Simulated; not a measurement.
Ta3Br: single-point calculation

Ta3Br (P4/mmm, 4 atoms in the cell), computed with DFT PBE, scalar-relativistic, plane waves, PAW, spin-polarised.

The structure was made by swapping elements on the sites of another compound; it need not be a known phase. It belongs to a series of runs on one base structure; here: Cu3Pd type (P4/mmm, No. 123).

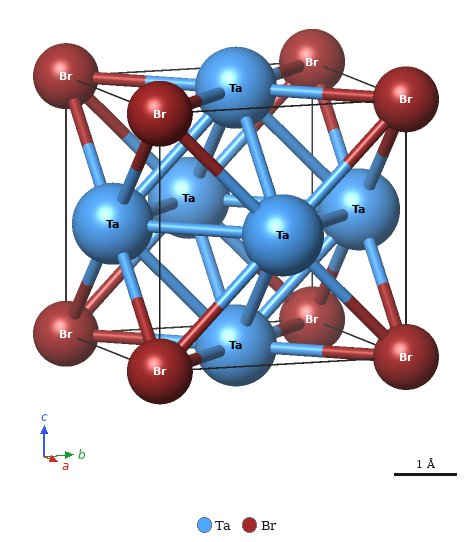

Fig. 1: The structure as given in the input (ball-and-stick view of the cell of the calculation, seen slightly off an axis).

## Input
```yaml
crystal:
  lattice:
    - [4.2538008474, 0.0, 0.0]
    - [0.0, 4.2538008474, 0.0]
    - [0.0, 0.0, 4.2100777118]
  atoms:
    - { symbol: Ta, position: [0.0, 0.5, 0.5], spin: 1.0 }
    - { symbol: Ta, position: [0.5, 0.0, 0.5], spin: 1.0 }
    - { symbol: Ta, position: [0.5, 0.5, 0.0], spin: 1.0 }
    - { symbol: Br, position: [0.0, 0.0, 0.0] }
basis:
  ecutwfc: 420
kpoints:
  mp_grid: { grid: [4, 4, 4] }
hamiltonian:
  xc: pbe
scf:
  occupations: { method: gaussian, width: 0.1 }
  lower_state_search: "off"
output:
  forces: true
  stress: true
  eigenvalues: true
  populations: true
magnetization:
  spin_polarized: true
```

Hardware: 1 thread of Arm Neoverse V1, 24 GiB of memory available, shared host.

Command:
```bash
dft run input.yaml --threads 1 --pin off --max-ram 2560MiB --backend cpu --events-out ev --progress --plain --runs-dir out
```

## Log
```
Engine: dft, aarch64-unknown-linux-gnu
Pseudopotentials: kind: paw
Pseudopotential: Ta, paw, valence charge 13, recommended cutoff 420 eV (normal), Ta.paw
Pseudopotential: Br, paw, valence charge 7, recommended cutoff 420 eV (normal), Br.paw
Functional definition: PBE
  parameter kappa = 0.804
  parameter beta = 0.06672455060314922
  exchange = pbe_x(kappa = kappa, mu = beta*pi^2/3)
  correlation = pbe_c(beta = beta)
Crystal: 4 atoms, lattice volume = 76.181 Å³
Basis set: ecut = 420 eV, 1495 PW (Γ), exchange–correlation on 60×60×60 points (8 copies of the dense FFT grid, shifted against one another)
Bands: 30, of which v1, the nominal top of the filled ones, is band 23 counted from 1 (22 counted from 0)
Symmetry: 16 space group operations
Space group: P4/mmm (ITA 123), of the structure as read, at distance tolerance 4.2e-5 Å
Magnetic group: BNS 123.339 (UNI 999), of the structure as read, at distance tolerance 4.2e-5 Å
k-points: 18 of 64
Non-local potential: Ta, projectors of the file, l = 0: 3, l = 1: 2, l = 2: 2, l = 3: 1
Non-local potential: Br, projectors of the file, l = 0: 2, l = 1: 2, l = 2: 2
PAW form: soft (Blöchl's): semilocal exchange-correlation on the pseudo side does not see the compensation charge
PAW one-centre angular grid: Ta, 590 points (default); XC on 64 Gauss nodes
PAW one-centre angular grid: Br, 110 points (default); XC on 64 Gauss nodes
Initial density: superposition of atomic densities (chi_scale 0.1, normalization cell, long waves kept (reshape's long-wave potential 0.00 eV rms))
Starting moments: Σ|m| = 3 μB on 3 of 4 sites
Initial wavefunctions: pseudopotential atomic-orbital guess
Functional: x = pbe(κ = 0.804, μ = 0.2195149727645171), c = pbe(β = 0.06672455060314922)
SCF iter   1: F=—  HF=-32581.098534 eV  |F-HF|=—  |Δ(HF+E_count)|=         —  Δρ=6.56e-2 (↑4.82e-2 ↓6.56e-2)  dr2=1.99e1  dr2_m=7.37e-1  M=0.970 μB ∫|m|=0.970 μB  β_m=0.30  ethr=3.10e-3  ⟨swp⟩=5.8  Hψ=4451  notcnv=0
preconditioner: auto → Kerker (q_TF=auto, 2.508 Å⁻¹)  [metal: Δε(μ)=0.015 eV  Ē_g=5.825 eV  σ=0.100 eV  W_gap=0.08  n_scr=18 (ndim 8)  ℏωp=20.0 eV  f_vac=0.000  D(μ)=3.33/eV (n_scr^D=26)]
spin=Collinear: Kerker preconditioning applied to the charge; magnetization (m = ρ↑ − ρ↓) channel mixes plain (no charge-response kernel on spin).
SCF iter   2: F=—  HF=-32578.774862 eV  |F-HF|=—  |Δ(HF+E_count)|=    2.32e0  Δρ=4.53e-2 (↑3.45e-2 ↓4.53e-2)  dr2=9.55e0  dr2_m=3.98e-1  M=0.816 μB ∫|m|=0.819 μB  β_m=0.30  ethr=3.10e-3  ⟨swp⟩=2.5  Hψ=1955  notcnv=0  defer=40
SCF iter   3: F=—  HF=-32576.539635 eV  |F-HF|=—  |Δ(HF+E_count)|=    2.24e0  Δρ=2.23e-2 (↑2.23e-2 ↓1.97e-2)  dr2=3.45e-1  dr2_m=2.47e-1  M=0.505 μB ∫|m|=0.510 μB  β_m=0.30  ethr=3.10e-3  ⟨swp⟩=3.2  Hψ=2147  notcnv=0  defer=38
SCF iter   4: F=—  HF=-32576.491622 eV  |F-HF|=—  |Δ(HF+E_count)|=   4.80e-2  Δρ=1.66e-2 (↑1.66e-2 ↓1.39e-2)  dr2=9.80e-2  dr2_m=1.38e-1  M=0.375 μB ∫|m|=0.381 μB  β_m=0.30  ethr=7.51e-4  ⟨swp⟩=2.2  Hψ=1930  notcnv=0  defer=46
SCF iter   5: F=—  HF=-32576.498295 eV  |F-HF|=—  |Δ(HF+E_count)|=   6.67e-3  Δρ=1.06e-2 (↑1.04e-2 ↓1.06e-2)  dr2=3.05e-3  dr2_m=7.60e-2  M=0.294 μB ∫|m|=0.300 μB  β_m=0.30  ethr=2.13e-4  ⟨swp⟩=2.0  Hψ=1551  notcnv=0  defer=46
SCF iter   6: F=—  HF=-32576.512002 eV  |F-HF|=—  |Δ(HF+E_count)|=   1.37e-2  Δρ=7.90e-3 (↑7.63e-3 ↓7.90e-3)  dr2=9.25e-4  dr2_m=4.17e-2  M=0.240 μB ∫|m|=0.246 μB  β_m=0.30  ethr=6.63e-6  ⟨swp⟩=2.1  Hψ=1414  notcnv=0  defer=46
SCF iter   7: F=—  HF=-32576.520833 eV  |F-HF|=—  |Δ(HF+E_count)|=   8.83e-3  Δρ=5.77e-3 (↑5.76e-3 ↓5.77e-3)  dr2=1.82e-4  dr2_m=2.32e-2  M=0.196 μB ∫|m|=0.202 μB  β_m=0.30  ethr=2.01e-6  ⟨swp⟩=2.2  Hψ=1466  notcnv=0  defer=46
Mixer restart at iter 7: flushing history
spin-set hold released at iteration 7 (site moments contracting): the magnetisation degrees of freedom join the quasi-Newton model from the next iteration; the mixer history was flushed
SCF iter   8: F=—  HF=-32576.526593 eV  |F-HF|=—  |Δ(HF+E_count)|=   5.76e-3  Δρ=4.33e-3 (↑4.31e-3 ↓4.33e-3)  dr2=1.27e-4  dr2_m=1.30e-2  M=0.161 μB ∫|m|=0.166 μB  β_m=0.65  ethr=3.95e-7  ⟨swp⟩=2.1  Hψ=1401  notcnv=0  defer=46
SCF iter   9: F=—  HF=-32576.535563 eV  |F-HF|=—  |Δ(HF+E_count)|=   8.97e-3  Δρ=4.88e-4 (↑4.88e-4 ↓4.78e-4)  dr2=5.47e-5  dr2_m=1.53e-4  M=0.040 μB ∫|m|=0.046 μB  β_m=0.82  ethr=2.75e-7  ⟨swp⟩=3.1  Hψ=2148  notcnv=0  defer=46
SCF iter  10: F=—  HF=-32576.535912 eV  |F-HF|=—  |Δ(HF+E_count)|=   3.49e-4  Δρ=2.46e-4 (↑2.17e-4 ↓2.46e-4)  dr2=4.99e-5  dr2_m=3.29e-5  M=0.019 μB ∫|m|=0.023 μB  β_m=0.91  ethr=1.19e-7  ⟨swp⟩=2.2  Hψ=1868  notcnv=0  defer=49
SCF iter  11: F=—  HF=-32576.536009 eV  |F-HF|=—  |Δ(HF+E_count)|=   9.64e-5  Δρ=7.59e-5 (↑7.59e-5 ↓5.80e-5)  dr2=9.11e-6  dr2_m=2.42e-6  M=0.005 μB ∫|m|=0.006 μB  β_m=0.96  ethr=1.08e-7  ⟨swp⟩=2.1  Hψ=1756  notcnv=0  defer=49
SCF iter  12: F=—  HF=-32576.536016 eV  |F-HF|=—  |Δ(HF+E_count)|=   6.87e-6  Δρ=1.92e-5 (↑1.92e-5 ↓1.59e-5)  dr2=3.72e-8  dr2_m=2.10e-7  M=0.001 μB ∫|m|=0.002 μB  β_m=0.98  ethr=2.17e-10  ⟨swp⟩=10.9  Hψ=6040  notcnv=0
iter 13 did not close the SCF: its close was put off for a magnetic moment that had not settled (scf_convergence_deferred on its scf_iter line)
SCF iter  13: F=-32576.536016 eV  HF=-32576.536016 eV  |F-HF|=1.46e-8  |Δ(HF+E_count)|=   6.75e-7  Δρ=4.22e-6 (↑4.22e-6 ↓3.86e-6)  dr2=8.47e-10  dr2_m=1.12e-8  M=0.000 μB ∫|m|=0.000 μB  β_m=0.99  ethr=8.08e-11  ⟨swp⟩=5.8  Hψ=4112  notcnv=0
iter 14 did not close the SCF: its close was put off for a magnetic moment that had not settled (scf_convergence_deferred on its scf_iter line)
SCF iter  14: F=-32576.536016 eV  HF=-32576.536016 eV  |F-HF|=8.44e-10  |Δ(HF+E_count)|=   2.97e-8  Δρ=1.00e-6 (↑1.00e-6 ↓8.84e-7)  dr2=8.03e-11  dr2_m=5.95e-10  M=-0.000 μB ∫|m|=0.000 μB  β_m=0.99  ethr=1.84e-12  ⟨swp⟩=1.2  Hψ=3459  notcnv=0
SCF iter  15: F=-32576.536016 eV  HF=-32576.536016 eV  |F-HF|=2.91e-11  |Δ(HF+E_count)|=   1.70e-9  Δρ=1.90e-7 (↑1.90e-7 ↓1.34e-7)  dr2=9.12e-12  dr2_m=1.63e-11  M=-0.000 μB ∫|m|=0.000 μB  ethr=1.00e-12  ⟨swp⟩=1.2  Hψ=3022  notcnv=0
WARN: the starting moments were not kept: the SCF closed with an absolute magnetisation of 1.4e-5 μB, where they sum to 3 μB in size (3 sites). That is at most 0.1 of that sum. Measured as dr2_m measures the in/out step, that magnetisation stands 1.4e-11 eV from none, at or under the dr2_threshold of 1.0e-7 eV: it is no larger than a step whose dr2_m would equal this threshold. The system may hold no moment; this SCF shows only that its start led to no more than that. To try another start: raise the starting moments (crystal.atoms[].spin, magnetization.per_species, magnetization.initial_magnetization, or on a non-collinear deck that types none of these the spinor_matrix: blocks that start its atoms; where the total moment is fixed, keep their sum and leave initial_magnetization as it is; typed ones take the place of any that the run laid by itself, positive ones on a crystal's lanthanoids without a Hubbard term where scf.initial_density.shell_occupations: [] is typed) or, if the notice of its spin-set hold's release reads "site moments contracting" or "site moments show no strong build", lengthen the hold (scf.mixing.spin_hold: { on: { confirm: 4 } }). Each may lead to a state that holds a moment. A second SCF, from the converged charge density, with the starting moments and any scf.initial_density.shell_occupations laid on it anew, would have followed, and was not run: the deck does not ask for one (magnetization.retry_lost_moments is false, the default). To let it run, set magnetization.retry_lost_moments: true and run the deck again, where that key's refused combinations let it; where memory then withholds it, that run's warning says so.
SCF 1 converged in 15 iterations: F = -32576.536016 eV  dr2 = 9.12e-12
  greatest PAW one-centre occupation: 0.999 electrons in one spin orbital (limit 2), on the Ta atom at site 2 (counted from 0), in its partial waves of l = 0
```

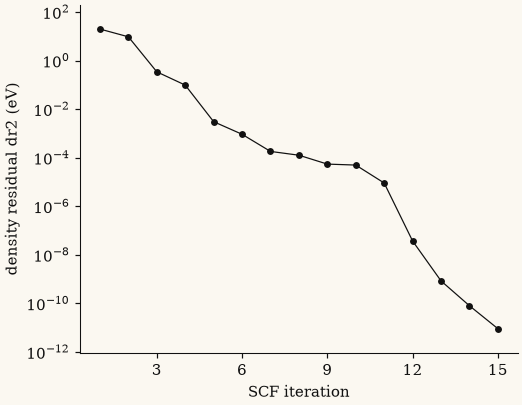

Fig. 2: Convergence of the self-consistent field: density residual dr2 against the SCF iteration. The residual falls at every step.

```
SCF converged after 15 iterations
Magnetization: -0.0000 μB (23.0000 up, 23.0000 down)
Absolute magnetization: 0.0000 μB (∫|ρ↑−ρ↓|, with the PAW one-centre terms)
Spin contamination: 0.0000 ħ² per cell (⟨S²⟩ above its minimum at these occupations)
Per-site moments (μB) at R_I (Å): [(-2.697711629336161e-6, 1.2343950671111512), (-2.6977116298022636e-6, 1.2343950671111512), (3.9904704156423924e-6, 1.2343950671111512), (4.063225719195231e-7, 1.2343950671111512)]
Free energy (F): -32576.536016 eV
Harris-Foulkes:  -32576.536016 eV  (|F-HF|=2.91e-11)
Internal energy: -32576.520827 eV  (E = F + TS)
E sigma→0 (E₀):  -32576.528422 eV
Entropy (-TS):   -0.015189 eV (-3.797 meV/atom)
Fermi energy:    16.592813 eV
--- Per-component energies (eV) ---
  E_band       = -365.276246
  E_kinetic    = 1226.575805
  E_local      = -2039.933525  (includes V_loc(G=0)·N_el)
  E_nonlocal   = 115.340752
  E_hartree    = 697.237908
  E_xc         = -916.384662
  E_vxc        = -711.716427  (∫ρ·V_xc dr)
  E_paw        = -27436.684014  (= ΣΔE_a)
  E_vpaw       = -350.019073  (= ΣTr[D̂ρ^β])
  E_aug_tail   = 0.000454  (compensation charges beyond the density's cutoff)
  E_ewald      = -4222.673547
  E_smearing   = -0.015189  (= −TS)
  E_closure    = 0.000000  (closes the sum)
  Σ components = -32576.536016   (vs F -32576.536016, Δ=0.00e0)
--- Forces (eV/Å), atoms counted from 1 ---
  atom   1  Ta     0.00000000     0.00000000     0.00000000
  atom   2  Ta     0.00000000     0.00000000     0.00000000
  atom   3  Ta    -0.00000000    -0.00000000     0.00000000
  atom   4  Br    -0.00000000     0.00000000     0.00000000
  max |Σ_I F_I| component: 1.89e-29 eV/Å
--- Stress (GPa, compression-positive) ---
       -1.157784       0.000000       0.000000
        0.000000      -1.157784       0.000000
        0.000000       0.000000      -1.670578
  P = ⅓ Tr σ = -1.3287 GPa (-13.287 kbar)
--- Band table (eV; the first three rows and the last of 36) ---
  k-point 0 ↑: bands = ["-51.3108", "-51.2389", "-51.2100", "-18.1107", "-18.1076", "-18.1076", "-17.7853", "-17.7642", "-17.7642", "-17.4251", "-17.4251", "-17.4126", "-1.5761", "10.3915", "10.6951", "10.6951", "10.7360", "12.9879", "13.0169", "13.8064", "13.8302", "13.8302", "14.3763", "17.9677", "17.9677", "18.0676", "20.3892", "20.5419", "21.8037", "22.0108"]
  k-point 1 ↑: bands = ["-51.3023", "-51.2388", "-51.2185", "-18.0566", "-18.0566", "-18.0373", "-17.7923", "-17.7775", "-17.7775", "-17.5097", "-17.4663", "-17.4663", "-1.4369", "8.9258", "10.3366", "10.3366", "11.5700", "13.7333", "14.0721", "14.1145", "14.7024", "14.7024", "15.6549", "17.3763", "18.6278", "18.6278", "19.2855", "19.4286", "19.4286", "20.1294"]
  k-point 2 ↑: bands = ["-51.2914", "-51.2387", "-51.2293", "-17.9876", "-17.9876", "-17.9188", "-17.8061", "-17.8061", "-17.7994", "-17.6518", "-17.5104", "-17.5104", "-1.2898", "8.0529", "10.0587", "10.0587", "12.7922", "14.5718", "14.7063", "14.9628", "16.1318", "16.2028", "16.2028", "16.5826", "17.2504", "17.2504", "17.8264", "18.2798", "19.7394", "19.7394"]
  k-point 17 ↓: bands = ["-51.2648", "-51.2648", "-51.2290", "-18.2158", "-18.1245", "-18.1208", "-18.1208", "-17.5717", "-17.5398", "-17.5398", "-17.3924", "-17.3578", "-1.2973", "9.9338", "9.9675", "9.9675", "12.4510", "12.4510", "12.4572", "15.8564", "16.3951", "16.4895", "16.4895", "17.1139", "17.7511", "17.7511", "17.8135", "18.7424", "18.8919", "21.8947"]
--- Löwdin populations: 4 sites ---
  site symbol       q [e]    m [muB]
     0     Ta     12.9521    -0.0000
     1     Ta     12.9521    -0.0000
     2     Ta     12.9597     0.0000
     3     Br      6.7036     0.0000
  spilling = 0.009399 (of n_electrons = 46.000000)
```

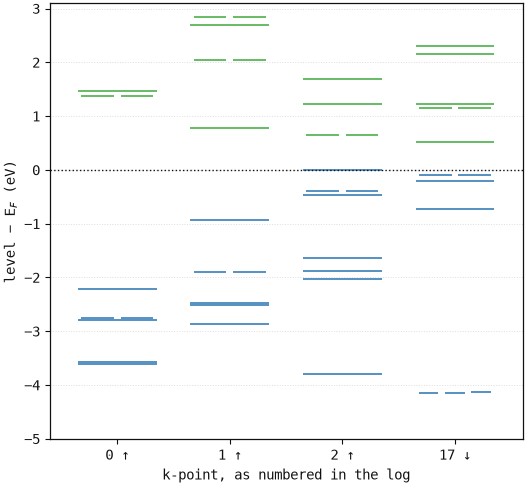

Fig. 3: Kohn–Sham levels near the Fermi level (dotted) at the few k-points that the log prints; levels within 0.02 eV of each other stand side by side. The system is metallic on the full mesh.

## Summary

```csv
quantity,value
outcome,converged
space group (tolerance 0.01 Å),P4/mmm (123)
electrons treated,46
free energy,−32576.5360 eV
Fermi energy,16.593 eV
gap on the k-point mesh,none (metallic)
net moment of the cell,0.00 μB
integrated absolute moment,0.00 μB
pressure,−1.33 GPa
largest force (length of the vector),under 0.001 eV/Å
wall time,9.4 s
peak memory,0.36 GiB
```

## Notes

Warnings of the run: some starting moments were not kept. Spin–orbit coupling is left out, which matters for Ta.
